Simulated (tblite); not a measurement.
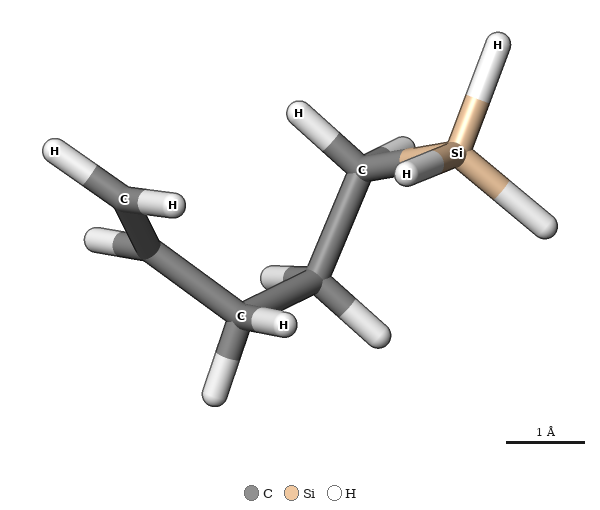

*The input geometry (stick view, seen at a tilt).*

Bond lengths as drawn: C–C 1.35 to 1.55 Å, C–H 1.08 to 1.10 Å, C–Si 1.87 Å and H–Si 1.48 to 1.49 Å.

C5H12Si: geometry relaxation

System: C5H12Si.
Method: GFN2-xTB geometry optimisation, gas phase (tblite 0.8.0).

## Input file
```
{"job": {"xc": "GFN2-xTB", "basis": "xTB", "kind": "relax"}, "charge": 0, "multiplicity": 1}
C      2.192200     0.338800     1.266100
C      1.861200    -0.322900     0.141700
C      0.998600     0.217500    -0.934000
C     -0.267200    -0.619500    -1.194300
C     -1.221300    -0.771300     0.017700
Si    -2.147600     0.756600     0.561100
H      1.812600     1.346900     1.454300
H      2.834500    -0.100100     2.022100
H      2.273700    -1.330800     0.004200
H      1.574300     0.244600    -1.858200
H      0.706900     1.258400    -0.731100
H     -0.811700    -0.207400    -2.040300
H      0.043300    -1.632600    -1.481000
H     -0.678600    -1.190900     0.864900
H     -1.980400    -1.507600    -0.258900
H     -3.072500     0.420800     1.685700
H     -1.193200     1.803300     1.035200
H     -2.933600     1.302600    -0.566900
```

The first line tells a small driver script what to run in tblite; the rest is the geometry in Å.

Launch command:
```bash
OMP_NUM_THREADS=1 python <driver script> task.json out
```

## Output
```
step      E/eV     max force
  0    -503.74063    1.769
  1    -503.79203    1.211
  2    -503.81169    0.360
  3    -503.81787    0.209
  4    -503.82292    0.148
  5    -503.82568    0.143
  6    -503.82882    0.172
  7    -503.83113    0.119
  8    -503.83302    0.092
  9    -503.83440    0.102
 10    -503.83569    0.102
 11    -503.83709    0.096
 12    -503.83885    0.119
 13    -503.84083    0.124
 14    -503.84259    0.091
 15    -503.84380    0.072
 16    -503.84465    0.060
 17    -503.84545    0.064
 18    -503.84622    0.066
 19    -503.84682    0.065
 20    -503.84725    0.046
 21    -503.84761    0.049
 22    -503.84796    0.046
 23    -503.84827    0.041
 24    -503.84854    0.043
 25    -503.84878    0.041
 26    -503.84903    0.040
 27    -503.84926    0.040
 28    -503.84943    0.030
 29    -503.84943    0.030
 30    -503.84951    0.024
 31    -503.84967    0.020
 32    -503.84971    0.020
 33    -503.84980    0.028
 34    -503.84988    0.026
 35    -503.84992    0.015
 36    -503.84998    0.017
 37    -503.85003    0.019
 38    -503.85009    0.022
 39    -503.85014    0.016
 40    -503.85018    0.015
 41    -503.85023    0.020
 42    -503.85029    0.021
 43    -503.85035    0.017
 44    -503.85041    0.019
 45    -503.85049    0.019
 46    -503.85057    0.023
 47    -503.85065    0.022
 48    -503.85072    0.018
 49    -503.85078    0.021
 50    -503.85088    0.027
 51    -503.85099    0.034
 52    -503.85111    0.031
 53    -503.85122    0.027
 54    -503.85134    0.027
 55    -503.85150    0.044
 56    -503.85170    0.048
 57    -503.85191    0.031
 58    -503.85213    0.033
 59    -503.85234    0.035
 60    -503.85255    0.043
 61    -503.85271    0.036
 62    -503.85282    0.022
 63    -503.85291    0.022
 64    -503.85298    0.025
 65    -503.85305    0.026
 66    -503.85310    0.019
 67    -503.85315    0.018
 68    -503.85320    0.018
 69    -503.85325    0.020
 70    -503.85330    0.023
 71    -503.85334    0.016
 72    -503.85340    0.018
 73    -503.85350    0.032
 74    -503.85360    0.038
 75    -503.85371    0.030
 76    -503.85378    0.018
 77    -503.85383    0.014
 78    -503.85386    0.015
 79    -503.85389    0.017
 80    -503.85391    0.013
 81    -503.85393    0.009
 82    -503.85394    0.008
 83    -503.85395    0.008
 84    -503.85396    0.008
 85    -503.85397    0.008
 86    -503.85398    0.010
 87    -503.85400    0.011
 88    -503.85402    0.013
 89    -503.85405    0.013
 90    -503.85407    0.011
 91    -503.85409    0.009
 92    -503.85410    0.009
 93    -503.85412    0.010
 94    -503.85413    0.007
 95    -503.85413    0.007
 96    -503.85414    0.007
 97    -503.85415    0.010
 98    -503.85417    0.012
 99    -503.85418    0.010
100    -503.85419    0.011
101    -503.85420    0.011
102    -503.85421    0.009
103    -503.85422    0.011
104    -503.85423    0.008
105    -503.85424    0.005
106    -503.85424    0.005
107    -503.85425    0.006
108    -503.85426    0.009
109    -503.85427    0.010
110    -503.85428    0.007
111    -503.85429    0.006
112    -503.85430    0.007
113    -503.85431    0.008
114    -503.85432    0.008
115    -503.85433    0.008
116    -503.85434    0.010
117    -503.85436    0.011
118    -503.85438    0.014
119    -503.85440    0.012
120    -503.85442    0.010
121    -503.85442    0.009
122    -503.85444    0.011
123    -503.85445    0.015
124    -503.85447    0.014
125    -503.85449    0.007
126    -503.85449    0.006
127    -503.85450    0.007
128    -503.85451    0.012
129    -503.85453    0.014
130    -503.85454    0.012
131    -503.85456    0.009
132    -503.85457    0.007
133    -503.85458    0.010
134    -503.85460    0.011
135    -503.85461    0.007
136    -503.85462    0.006
137    -503.85462    0.005
138    -503.85463    0.005
139    -503.85463    0.004
```

## Trajectory as extended XYZ (Å, eV, eV/Å), 12 frames, from step=0 to step=139
```
18
Properties=species:S:1:pos:R:3:forces:R:3 step=0 energy=-503.74063
C     2.1922    0.3388    1.2661   -0.4820  -0.3430  -1.0090
C     1.8612   -0.3229    0.1417    0.7140   0.2550   1.5980
C     0.9986    0.2175   -0.9340   -0.5650   0.3730  -0.2090
C    -0.2672   -0.6195   -1.1943   -0.0050  -0.4730   0.5240
C    -1.2213   -0.7713    0.0177    0.4070  -0.3070  -0.5360
Si   -2.1476    0.7566    0.5611   -0.2640   1.0410   0.4990
H     1.8126    1.3469    1.4543    0.2150  -0.4930  -0.0460
H     2.8345   -0.1001    2.0221   -0.1860   0.1640  -0.2220
H     2.2737   -1.3308    0.0042   -0.2930   0.3940  -0.0930
H     1.5743    0.2446   -1.8582    0.1040  -0.1040  -0.2130
H     0.7069    1.2584   -0.7311    0.0460  -0.2490   0.1890
H    -0.8117   -0.2074   -2.0403   -0.0650   0.1630  -0.0280
H     0.0433   -1.6326   -1.4810    0.0650   0.0760  -0.0240
H    -0.6786   -1.1909    0.8649    0.1290  -0.0330  -0.0560
H    -1.9804   -1.5076   -0.2589    0.0840  -0.1370  -0.0290
H    -3.0725    0.4208    1.6857    0.3050   0.0730  -0.3830
H    -1.1932    1.8033    1.0352   -0.3340  -0.3050  -0.1360
H    -2.9336    1.3026   -0.5669    0.1260  -0.0960   0.1750
18
Properties=species:S:1:pos:R:3:forces:R:3 step=12 energy=-503.83885
C     2.1713    0.3347    1.2579   -0.0200  -0.0420  -0.0390
C     1.8422   -0.3248    0.1631   -0.0410   0.0040  -0.0480
C     0.9718    0.2220   -0.9214   -0.0820   0.0330  -0.0790
C    -0.2652   -0.6413   -1.1909   -0.0190  -0.0360   0.0640
C    -1.1987   -0.7864    0.0118   -0.0130   0.0340  -0.0110
Si   -2.1157    0.7933    0.5549   -0.0090  -0.0540  -0.0220
H     1.8087    1.3325    1.4491    0.0140  -0.0330  -0.0090
H     2.8184   -0.0905    2.0046    0.0140  -0.0050   0.0550
H     2.2173   -1.3272   -0.0154   -0.0210   0.0520   0.0620
H     1.5529    0.2473   -1.8493    0.0420   0.0730   0.0090
H     0.6667    1.2424   -0.6807    0.0030  -0.0310   0.0180
H    -0.8174   -0.2072   -2.0303    0.0250  -0.0410   0.0420
H     0.0726   -1.6375   -1.4950   -0.0100   0.0040  -0.0270
H    -0.6344   -1.1917    0.8573   -0.0180   0.0320  -0.0770
H    -1.9529   -1.5368   -0.2479    0.0390   0.0240   0.0660
H    -3.0277    0.4274    1.6409    0.0000  -0.0050   0.0200
H    -1.2070    1.8318    1.0407    0.0250  -0.0010  -0.0200
H    -2.9117    1.3183   -0.5611    0.0710  -0.0080  -0.0040
18
Properties=species:S:1:pos:R:3:forces:R:3 step=25 energy=-503.84878
C     2.1523    0.3272    1.2550   -0.0010  -0.0160   0.0040
C     1.8137   -0.3231    0.1577   -0.0080   0.0060   0.0120
C     0.9460    0.2343   -0.9241    0.0290   0.0280   0.0080
C    -0.2700   -0.6521   -1.2000    0.0280   0.0080  -0.0150
C    -1.1808   -0.7906    0.0169   -0.0030  -0.0060  -0.0010
Si   -2.0909    0.7912    0.5490    0.0010   0.0100   0.0010
H     1.8107    1.3319    1.4467    0.0030  -0.0180  -0.0070
H     2.7869   -0.1105    2.0073   -0.0020   0.0020   0.0030
H     2.1691   -1.3329   -0.0100    0.0010   0.0060   0.0030
H     1.5402    0.3131   -1.8402   -0.0130  -0.0090  -0.0210
H     0.6153    1.2358   -0.6485   -0.0110   0.0380  -0.0120
H    -0.8314   -0.2337   -2.0387   -0.0190   0.0050   0.0070
H     0.0809   -1.6429   -1.5040    0.0080  -0.0240  -0.0010
H    -0.5891   -1.1698    0.8525   -0.0050  -0.0140   0.0080
H    -1.9313   -1.5531   -0.2039   -0.0060  -0.0290   0.0130
H    -3.0079    0.4317    1.6334   -0.0100   0.0170  -0.0100
H    -1.1785    1.8293    1.0307    0.0130  -0.0060   0.0140
H    -2.8440    1.3205   -0.5915   -0.0040  -0.0010  -0.0050
18
Properties=species:S:1:pos:R:3:forces:R:3 step=37 energy=-503.85003
C     2.1494    0.3252    1.2564   -0.0080  -0.0030  -0.0060
C     1.8110   -0.3183    0.1552    0.0110   0.0110   0.0110
C     0.9454    0.2415   -0.9270   -0.0120  -0.0030  -0.0010
C    -0.2681   -0.6519   -1.1978   -0.0140  -0.0050   0.0010
C    -1.1783   -0.7966    0.0204   -0.0020   0.0080   0.0110
Si   -2.0869    0.7891    0.5479   -0.0020   0.0110   0.0080
H     1.8105    1.3297    1.4509   -0.0030   0.0070  -0.0010
H     2.7809   -0.1159    2.0089   -0.0010  -0.0090   0.0010
H     2.1631   -1.3288   -0.0142    0.0050   0.0010  -0.0050
H     1.5356    0.3155   -1.8465   -0.0040  -0.0070   0.0000
H     0.6138    1.2450   -0.6573   -0.0020   0.0030   0.0000
H    -0.8383   -0.2365   -2.0321    0.0010   0.0020  -0.0090
H     0.0878   -1.6411   -1.5037   -0.0010  -0.0010   0.0030
H    -0.5869   -1.1745    0.8570    0.0070  -0.0030   0.0050
H    -1.9272   -1.5629   -0.1970    0.0120   0.0030  -0.0060
H    -3.0175    0.4453    1.6259    0.0000   0.0010  -0.0100
H    -1.1687    1.8199    1.0371    0.0000  -0.0150   0.0020
H    -2.8342    1.3217   -0.5958    0.0130  -0.0030  -0.0010
18
Properties=species:S:1:pos:R:3:forces:R:3 step=50 energy=-503.85088
C     2.1410    0.3267    1.2560   -0.0010   0.0050   0.0120
C     1.8112   -0.3095    0.1483   -0.0010  -0.0070  -0.0120
C     0.9410    0.2449   -0.9336    0.0080  -0.0060   0.0090
C    -0.2724   -0.6532   -1.1930    0.0100   0.0090  -0.0020
C    -1.1762   -0.7993    0.0298    0.0150  -0.0060  -0.0030
Si   -2.0815    0.7889    0.5527    0.0020  -0.0180  -0.0170
H     1.7982    1.3279    1.4605   -0.0130   0.0000  -0.0100
H     2.7708   -0.1203    2.0069    0.0040   0.0020  -0.0050
H     2.1730   -1.3160   -0.0267   -0.0030   0.0040  -0.0010
H     1.5272    0.3097   -1.8569   -0.0120   0.0060   0.0130
H     0.6108    1.2512   -0.6702   -0.0010  -0.0200  -0.0010
H    -0.8471   -0.2399   -2.0252   -0.0040  -0.0130  -0.0100
H     0.0853   -1.6424   -1.4972   -0.0030   0.0080  -0.0070
H    -0.5789   -1.1752    0.8629   -0.0030  -0.0020   0.0080
H    -1.9219   -1.5686   -0.1869    0.0010   0.0080   0.0090
H    -3.0423    0.4537    1.6055   -0.0040  -0.0030   0.0020
H    -1.1545    1.7980    1.0645    0.0050   0.0190   0.0180
H    -2.7927    1.3298   -0.6090   -0.0010   0.0170  -0.0020
18
Properties=species:S:1:pos:R:3:forces:R:3 step=63 energy=-503.85291
C     2.1109    0.3289    1.2470    0.0080   0.0050   0.0060
C     1.8138   -0.3008    0.1265    0.0050  -0.0020   0.0190
C     0.9277    0.2410   -0.9472    0.0060   0.0030  -0.0040
C    -0.2777   -0.6709   -1.1887   -0.0040   0.0010   0.0000
C    -1.1614   -0.8054    0.0491   -0.0080   0.0020   0.0010
Si   -2.0534    0.7957    0.5581    0.0010   0.0030   0.0130
H     1.7279    1.3128    1.4625   -0.0060   0.0100  -0.0030
H     2.7522   -0.1048    1.9954    0.0100  -0.0050   0.0080
H     2.2105   -1.2910   -0.0612    0.0070  -0.0090  -0.0080
H     1.5029    0.3145   -1.8751    0.0030   0.0050  -0.0210
H     0.5845    1.2410   -0.6784   -0.0010   0.0090  -0.0030
H    -0.8688   -0.2692   -2.0152    0.0080  -0.0120  -0.0150
H     0.0842   -1.6588   -1.4912   -0.0070  -0.0010   0.0090
H    -0.5523   -1.1688    0.8793   -0.0050  -0.0060  -0.0010
H    -1.9108   -1.5765   -0.1444   -0.0070  -0.0010  -0.0020
H    -3.0982    0.4599    1.5275   -0.0060  -0.0030   0.0020
H    -1.1395    1.7596    1.1760   -0.0070  -0.0100  -0.0080
H    -2.6613    1.3990   -0.6318    0.0020   0.0100   0.0070
18
Properties=species:S:1:pos:R:3:forces:R:3 step=75 energy=-503.85371
C     2.1080    0.3330    1.2438    0.0100   0.0020  -0.0070
C     1.8210   -0.2963    0.1200   -0.0010   0.0020   0.0100
C     0.9270    0.2390   -0.9513    0.0050  -0.0030   0.0000
C    -0.2756   -0.6796   -1.1857   -0.0020   0.0040  -0.0020
C    -1.1664   -0.8043    0.0480   -0.0060  -0.0010   0.0060
Si   -2.0526    0.7974    0.5644   -0.0070   0.0290   0.0040
H     1.7116    1.3118    1.4607    0.0010  -0.0110   0.0020
H     2.7547   -0.0953    1.9912    0.0000   0.0050   0.0000
H     2.2314   -1.2803   -0.0735   -0.0020   0.0070   0.0040
H     1.4960    0.3124   -1.8836    0.0040   0.0020  -0.0030
H     0.5815    1.2389   -0.6834   -0.0080  -0.0080  -0.0050
H    -0.8610   -0.2918   -2.0227   -0.0090   0.0010  -0.0050
H     0.0897   -1.6712   -1.4720    0.0030   0.0060   0.0030
H    -0.5627   -1.1726    0.8797    0.0010  -0.0080   0.0110
H    -1.9207   -1.5701   -0.1470   -0.0040  -0.0100  -0.0130
H    -3.1200    0.4572    1.5094    0.0140   0.0010  -0.0140
H    -1.1390    1.7414    1.2118    0.0000  -0.0080   0.0050
H    -2.6318    1.4366   -0.6215    0.0000  -0.0100   0.0040
18
Properties=species:S:1:pos:R:3:forces:R:3 step=88 energy=-503.85402
C     2.1049    0.3378    1.2409    0.0030   0.0030  -0.0020
C     1.8232   -0.2899    0.1152   -0.0010   0.0020  -0.0010
C     0.9229    0.2378   -0.9546   -0.0050  -0.0040  -0.0040
C    -0.2766   -0.6866   -1.1825   -0.0070   0.0000   0.0050
C    -1.1688   -0.8071    0.0512   -0.0040   0.0020  -0.0010
Si   -2.0444    0.8016    0.5677    0.0090  -0.0080   0.0020
H     1.6955    1.3094    1.4643    0.0000   0.0050  -0.0010
H     2.7584   -0.0850    1.9853    0.0010  -0.0020   0.0020
H     2.2458   -1.2677   -0.0830    0.0010  -0.0010   0.0030
H     1.4888    0.3107   -1.8887    0.0040  -0.0010  -0.0030
H     0.5722    1.2370   -0.6908   -0.0030  -0.0060   0.0070
H    -0.8647   -0.3061   -2.0214    0.0040  -0.0020   0.0020
H     0.0914   -1.6792   -1.4621    0.0040   0.0110  -0.0020
H    -0.5693   -1.1807    0.8843   -0.0070  -0.0030  -0.0100
H    -1.9273   -1.5680   -0.1492    0.0030   0.0020   0.0050
H    -3.1356    0.4609    1.4831   -0.0040   0.0010   0.0050
H    -1.1327    1.7219    1.2504    0.0000  -0.0030  -0.0030
H    -2.5925    1.4594   -0.6217    0.0020   0.0040  -0.0050
18
Properties=species:S:1:pos:R:3:forces:R:3 step=101 energy=-503.85420
C     2.1099    0.3447    1.2397    0.0000   0.0030   0.0000
C     1.8224   -0.2882    0.1183    0.0000   0.0000  -0.0020
C     0.9190    0.2366   -0.9507    0.0040   0.0010   0.0000
C    -0.2783   -0.6895   -1.1822    0.0040   0.0010  -0.0020
C    -1.1752   -0.8125    0.0475    0.0030   0.0020  -0.0010
Si   -2.0409    0.7997    0.5686   -0.0040   0.0010  -0.0010
H     1.7019    1.3177    1.4601    0.0010   0.0010   0.0020
H     2.7667   -0.0754    1.9829   -0.0020   0.0030  -0.0010
H     2.2464   -1.2660   -0.0770   -0.0100  -0.0020  -0.0030
H     1.4850    0.3131   -1.8846    0.0020  -0.0020   0.0000
H     0.5657    1.2343   -0.6849   -0.0010  -0.0020   0.0030
H    -0.8640   -0.3092   -2.0228    0.0010   0.0010  -0.0010
H     0.0935   -1.6802   -1.4626   -0.0020  -0.0030   0.0010
H    -0.5809   -1.1951    0.8799   -0.0010  -0.0020   0.0010
H    -1.9379   -1.5672   -0.1593    0.0020   0.0000   0.0010
H    -3.1361    0.4654    1.4821    0.0000   0.0000  -0.0020
H    -1.1253    1.7135    1.2545    0.0030  -0.0030   0.0010
H    -2.5806    1.4647   -0.6214    0.0000  -0.0010   0.0030
18
Properties=species:S:1:pos:R:3:forces:R:3 step=113 energy=-503.85431
C     2.1121    0.3510    1.2374    0.0010   0.0030   0.0030
C     1.8183   -0.2872    0.1207   -0.0040  -0.0030  -0.0010
C     0.9162    0.2371   -0.9493    0.0050   0.0010   0.0010
C    -0.2782   -0.6917   -1.1832    0.0040   0.0030  -0.0020
C    -1.1770   -0.8154    0.0451    0.0000  -0.0010  -0.0020
Si   -2.0378    0.7982    0.5702   -0.0060  -0.0040  -0.0030
H     1.7093    1.3274    1.4524    0.0050   0.0020   0.0020
H     2.7687   -0.0674    1.9817   -0.0040   0.0010   0.0000
H     2.2338   -1.2696   -0.0702   -0.0010   0.0030   0.0010
H     1.4850    0.3164   -1.8816   -0.0040  -0.0040  -0.0010
H     0.5594    1.2335   -0.6830    0.0050  -0.0020  -0.0010
H    -0.8622   -0.3125   -2.0253   -0.0060  -0.0020  -0.0010
H     0.0960   -1.6821   -1.4618   -0.0030  -0.0010  -0.0020
H    -0.5852   -1.2022    0.8773    0.0010   0.0010  -0.0010
H    -1.9413   -1.5675   -0.1646   -0.0020  -0.0030  -0.0010
H    -3.1396    0.4667    1.4768    0.0040  -0.0020  -0.0010
H    -1.1162    1.6994    1.2639   -0.0010   0.0060   0.0050
H    -2.5702    1.4722   -0.6180    0.0040   0.0000   0.0030
18
Properties=species:S:1:pos:R:3:forces:R:3 step=126 energy=-503.85449
C     2.1156    0.3653    1.2338    0.0020   0.0000  -0.0010
C     1.8079   -0.2839    0.1273    0.0010  -0.0010   0.0000
C     0.9121    0.2366   -0.9497    0.0010  -0.0020  -0.0010
C    -0.2795   -0.6946   -1.1871   -0.0010   0.0000  -0.0010
C    -1.1791   -0.8213    0.0401   -0.0010   0.0000  -0.0010
Si   -2.0313    0.7939    0.5748    0.0010  -0.0010   0.0030
H     1.7322    1.3519    1.4373   -0.0020  -0.0010  -0.0020
H     2.7668   -0.0556    1.9814    0.0000   0.0050   0.0030
H     2.2079   -1.2752   -0.0497    0.0000  -0.0010   0.0000
H     1.4854    0.3125   -1.8794    0.0040   0.0000  -0.0010
H     0.5530    1.2337   -0.6892    0.0060   0.0000   0.0010
H    -0.8635   -0.3168   -2.0298   -0.0030   0.0030   0.0010
H     0.0968   -1.6841   -1.4658    0.0000   0.0000  -0.0020
H    -0.5885   -1.2146    0.8703   -0.0020   0.0010   0.0000
H    -1.9461   -1.5696   -0.1737   -0.0030   0.0010   0.0010
H    -3.1446    0.4593    1.4656   -0.0050  -0.0010  -0.0010
H    -1.1113    1.6789    1.2919    0.0010  -0.0010   0.0010
H    -2.5425    1.4899   -0.6098   -0.0010  -0.0030   0.0010
18
Properties=species:S:1:pos:R:3:forces:R:3 step=139 energy=-503.85463
C     2.1201    0.3761    1.2301    0.0000   0.0000   0.0000
C     1.8030   -0.2855    0.1335    0.0010   0.0000   0.0000
C     0.9137    0.2336   -0.9494    0.0000  -0.0010  -0.0010
C    -0.2810   -0.6929   -1.1899   -0.0010  -0.0010  -0.0010
C    -1.1812   -0.8243    0.0365   -0.0020  -0.0010  -0.0010
Si   -2.0297    0.7894    0.5808    0.0000   0.0040   0.0010
H     1.7485    1.3702    1.4180   -0.0020   0.0020   0.0020
H     2.7666   -0.0403    1.9842    0.0020   0.0000   0.0000
H     2.1906   -1.2838   -0.0307    0.0010  -0.0030   0.0010
H     1.4917    0.3038   -1.8767    0.0010   0.0000  -0.0010
H     0.5591    1.2336   -0.6938   -0.0010   0.0000  -0.0010
H    -0.8649   -0.3092   -2.0301    0.0010   0.0020   0.0000
H     0.0927   -1.6820   -1.4741   -0.0010   0.0000  -0.0010
H    -0.5930   -1.2256    0.8644    0.0010   0.0020   0.0000
H    -1.9512   -1.5679   -0.1829   -0.0010  -0.0030   0.0000
H    -3.1506    0.4518    1.4613    0.0020   0.0010   0.0010
H    -1.1092    1.6650    1.3086   -0.0020  -0.0030   0.0000
H    -2.5338    1.4945   -0.6015    0.0000   0.0010   0.0010
```

## Summary

```json
{"quantity": "outcome", "value": "converged"}
{"quantity": "total energy", "value": "−503.8546 eV"}
{"quantity": "hardware", "value": "1 CPU thread, shared host"}
{"quantity": "wall time", "value": "0.8 s"}
{"quantity": "peak memory", "value": "0.19 GiB"}
```

Hardware: one thread of Arm Neoverse V1. The machine was shared with other jobs.
